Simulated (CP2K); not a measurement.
# CH5BClNO (SMILES NB(Cl)CO) at PM6

What is the vertical singlet–triplet gap of CH5BClNO at PM6? 

The calculation is run with CP2K 2026.2.

6 further runs of the same task are left out: 4 that didn't finish, 2 set aside as unsound or not needed.

### 1 The molecule

The species is CH5BClNO (10 atoms), meant as a singlet with charge 0. As SMILES, `NB(Cl)CO`. Geometry: relaxed at PBE0-D4/def2-TZVP. This is a higher conformer, about 10 kJ/mol above the lowest found by a separate search.

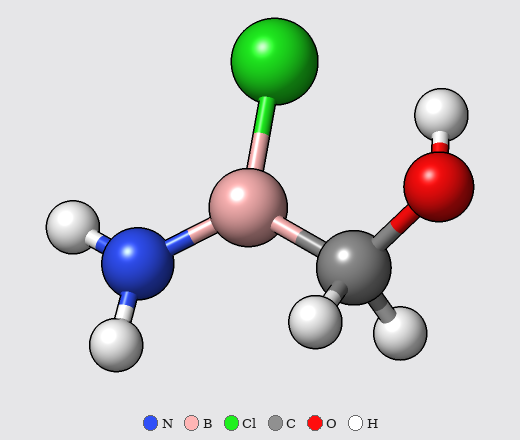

The structure, seen from a chosen angle (nitrogen blue, boron pink, chlorine green, carbon grey, oxygen red, hydrogen white).

### 2 A single-point energy at PM6

The input, molecule.xyz:

```xyz
10

N     -1.481300     0.770100     0.263800
B     -0.131200     0.458300     0.272600
Cl     0.978400     1.531400     1.166200
C      0.484800    -0.764800    -0.509200
O      1.724500    -1.243900    -0.030200
H     -1.860400     1.585400     0.713900
H     -2.164100     0.196600    -0.201200
H     -0.217400    -1.606600    -0.495200
H      0.570000    -0.469000    -1.570200
H      2.179800    -0.508700     0.392200
```

The input, molecule.inp:

```
&GLOBAL
  PROJECT_NAME molecule
  RUN_TYPE ENERGY
  PRINT_LEVEL MEDIUM
&END
&FORCE_EVAL
  METHOD QS
  &DFT
    &QS
      METHOD PM6
      EPS_DEFAULT 1.0E-10
      &SE
        &COULOMB
          CUTOFF [angstrom] 50
          RC_RANGE [angstrom] 0
        &END
        &EXCHANGE
          CUTOFF [angstrom] 50
          RC_RANGE [angstrom] 0
        &END
      &END
    &END
    &POISSON
      PERIODIC NONE
      POISSON_SOLVER ANALYTIC
    &END
    &SCF
      SCF_GUESS ATOMIC
      EPS_SCF 1.0E-06
      MAX_SCF 150
      ADDED_MOS 8
      &DIAGONALIZATION
        ALGORITHM STANDARD
      &END
      &MIXING
        METHOD DIRECT_P_MIXING
        ALPHA 0.4
      &END
    &END
    &PRINT
      &MOMENTS
        PERIODIC F
        REFERENCE COM
        MAX_MOMENT 1
      &END
      &MO ON
        ENERGIES T
        OCCUPATION_NUMBERS T
        NDIGITS 6
        &EACH
          QS_SCF 0
        &END
        ADD_LAST NUMERIC
      &END
      &HIRSHFELD OFF
      &END
    &END
  &END
  &SUBSYS
    &CELL
      ABC 16.3 15.2 14.7
      PERIODIC NONE
    &END
    &TOPOLOGY
      COORD_FILE_NAME molecule.xyz
      COORD_FILE_FORMAT XYZ
      &CENTER_COORDINATES
      &END
    &END
  &END
&END
```

Run with:

```console
OMP_NUM_THREADS=1 cp2k.psmp -i molecule.inp > molecule.out 2>&1
```

The log of the run, shortened:

```text
CP2K| version string:                                       CP2K version 2026.2
[...]
 GLOBAL| Method name                                                        CP2K
[...]
 GLOBAL| Run type                                                         ENERGY
[...]
                             - Atoms:                                         10
[...]
                             - Spherical basis functions:                     30
[...]
 Number of electrons:                                                         30
[...]
     1 P_Mix/Diag. 0.40E+00    0.0     0.75953885       -29.2023960917 -2.92E+01
[...]
    17 DIIS/Diag.  0.20E-06    0.0     0.00000075       -35.7907529278 -1.01E-11
  *** SCF run converged in    17 steps ***
  Core-core repulsion energy [eV]:                           2080.74200698243340
  Core Hamiltonian energy [eV]:                             -1581.02200314992047
  Two-electron integral energy [eV]:                        -2947.27184053259407
  Electronic energy [eV]:                                   -3054.65792341621773
  Total energy [eV]:                                         -973.91591643378399
  Atomic reference energy [eV]:                               969.29286521863571
  Heat of formation [kcal/mol]:                              -106.61010212294543
[...]
 SE_DIPOLE| Moment [Debye]          3.89145036      -1.11382193       0.97955471
 SE_DIPOLE| Derivative [a.u.]       0.00000000       0.00000000       0.00000000
 ENERGY| Total FORCE_EVAL ( QS ) energy [hartree]            -35.790752927809265
[...]
```

Run time: 0.22 s. Hardware: 1 thread of Arm Neoverse V2, shared host.

### 3 The triplet at the same level

molecule.xyz is that of step 2.

The input, calc.inp:

```
&FORCE_EVAL
   METHOD Quickstep
   &DFT
      MULTIPLICITY 3
      UKS T
      # Quickstep
      &QS
         METHOD PM6
         EPS_DEFAULT 1.0E-10
         &SE
            &COULOMB
               CUTOFF [angstrom] 50
               RC_RANGE [angstrom] 0
            &END COULOMB
            &EXCHANGE
               CUTOFF [angstrom] 50
               RC_RANGE [angstrom] 0
            &END EXCHANGE
         &END SE
      &END QS
      # no periodic images
      &POISSON
         PERIODIC NONE
         POISSON_SOLVER ANALYTIC
      &END POISSON
      &SCF
         SCF_GUESS ATOMIC
         EPS_SCF 1.0E-06
         MAX_SCF 150
         ADDED_MOS 8
         &DIAGONALIZATION
            ALGORITHM STANDARD
         &END DIAGONALIZATION
         &MIXING
            METHOD DIRECT_P_MIXING
            ALPHA 0.4
         &END MIXING
      &END SCF
      # extra output
      &PRINT
         &MOMENTS
            PERIODIC F
            REFERENCE COM
            MAX_MOMENT 1
         &END MOMENTS
         &MO ON
            ENERGIES T
            OCCUPATION_NUMBERS T
            NDIGITS 6
            &EACH
               QS_SCF 0
            &END EACH
            ADD_LAST NUMERIC
         &END MO
         &HIRSHFELD OFF
         &END HIRSHFELD
      &END PRINT
   &END DFT
   &SUBSYS
      # vacuum box
      &CELL
         ABC 16.3 15.2 14.7
         PERIODIC NONE
      &END CELL
      &TOPOLOGY
         COORD_FILE_NAME molecule.xyz
         COORD_FILE_FORMAT XYZ
         &CENTER_COORDINATES
         &END CENTER_COORDINATES
      &END TOPOLOGY
   &END SUBSYS
&END FORCE_EVAL

&GLOBAL
   PROJECT calc
   RUN_TYPE ENERGY
   PRINT_LEVEL MEDIUM
&END GLOBAL
```

Run with:

```console
OMP_NUM_THREADS=1 cp2k.psmp -i calc.inp > calc.out 2>&1
```

The log of the run, shortened:

```text
CP2K| version string:                                       CP2K version 2026.2
[...]
 GLOBAL| Method name                                                        CP2K
[...]
 GLOBAL| Run type                                                         ENERGY
[...]
                             - Atoms:                                         10
[...]
                             - Spherical basis functions:                     30
[...]
 Number of electrons:                                                         16
[...]
     1 P_Mix/Diag. 0.40E+00    0.0     0.56690020       -29.2023960917 -2.92E+01
[...]
    62 DIIS/Diag.  0.37E-06    0.0     0.00000070       -35.6384797203  5.19E-13
  *** SCF run converged in    62 steps ***
  Core-core repulsion energy [eV]:                           2080.74200698243340
  Core Hamiltonian energy [eV]:                             -1562.02165474340927
  Two-electron integral energy [eV]:                        -2976.98540794671680
  Electronic energy [eV]:                                   -3050.51435871676767
  Total energy [eV]:                                         -969.77235173433417
  Atomic reference energy [eV]:                               969.29286521863571
  Heat of formation [kcal/mol]:                               -11.05722260607762
[...]
 SE_DIPOLE| Moment [Debye]          5.60134860      -1.38709593       0.89679284
 SE_DIPOLE| Derivative [a.u.]       0.00000000       0.00000000       0.00000000
 ENERGY| Total FORCE_EVAL ( QS ) energy [hartree]            -35.638479720342403
[...]
```

Run time: 0.32 s. Hardware: 1 thread of Arm Neoverse V2, shared host.

### 4 Outcome

At PM6:

| quantity | value |
| --- | --- |
| singlet: total energy | -35.79075 Eh |
| singlet: dipole moment | 4.16 D |
| singlet: HOMO energy | -10.20 eV |
| singlet: LUMO energy | 0.29 eV |
| singlet: HOMO–LUMO gap | 10.49 eV |
| singlet: heat of formation | -106.6 kcal/mol |
| triplet: total energy | -35.63848 Eh |
| triplet: dipole moment | 5.84 D |
| triplet: HOMO energy (highest over α and β) | -6.58 eV |
| triplet: LUMO energy (lowest over α and β) | -3.19 eV |
| triplet: heat of formation | -11.1 kcal/mol |
| vertical energy of the triplet above the singlet | 4.144 eV |

**Reading.** At this shape the triplet lies 4.14 eV (96 kcal/mol) above the singlet.
